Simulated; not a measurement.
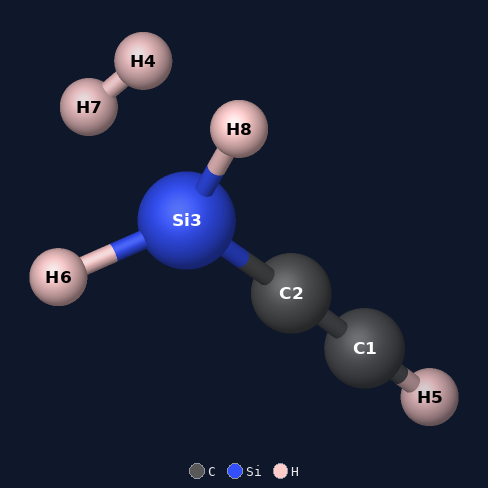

Charge +1, singlet. The computed structure is the end point of a PBE0-D4/def2-TZVP optimisation. No frequency run is at hand to confirm it as a minimum.

Estimate the angles C2–C1–H5, C1–C2–Si3, C2–Si3–H6, H6–Si3–H8.

```json
{"angle": "C2–C1–H5", "degrees": "179.9"}
{"angle": "C1–C2–Si3", "degrees": "176.6"}
{"angle": "C2–Si3–H6", "degrees": "119.4"}
{"angle": "H6–Si3–H8", "degrees": "118.9"}
```

The PBE0-D4/def2-TZVP run behind this (8 atoms in its input) took 34 s of wall time on 2 threads of Arm Neoverse V1. The host was shared, and the program was a development build.
